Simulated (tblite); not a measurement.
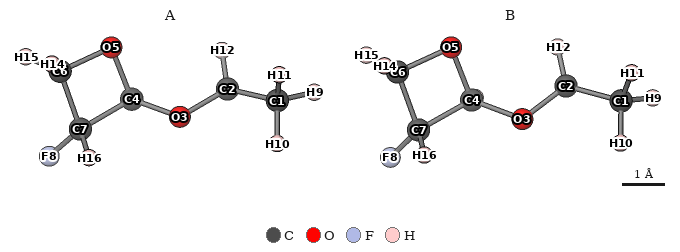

Two geometries of C5H8FO2 (multiplicity 2), drawn at one scale. One is the start of a relaxation, the other its converged end. Style: ball-and-stick. Shown face on.

Method: GFN2-xTB geometry optimisation, gas phase (tblite). 

Question: Which one is relaxed?

Answer: Structure A is the relaxed one. Over 80 geometry steps the energy falls by 0.222 eV. An H atom moves most after the best rigid fit: 0.33 Å. Largest moves by element: H 0.33 Å, C 0.20 Å, O 0.13 Å, F 0.07 Å. Some distances before and after: C–O 1.455 → 1.373 Å, C–O 1.469 → 1.433 Å, C–O 1.358 → 1.385 Å, C–H 1.084 → 1.102 Å. Among the angles between lasting bonds that change: C–C–H 111.6° → 116.8°, C–O–C 111.9° → 115.9°, F–C–H 111.9° → 108.2°. Cost: 0.48 s on 1 thread of Arm Neoverse V1, on a shared host.
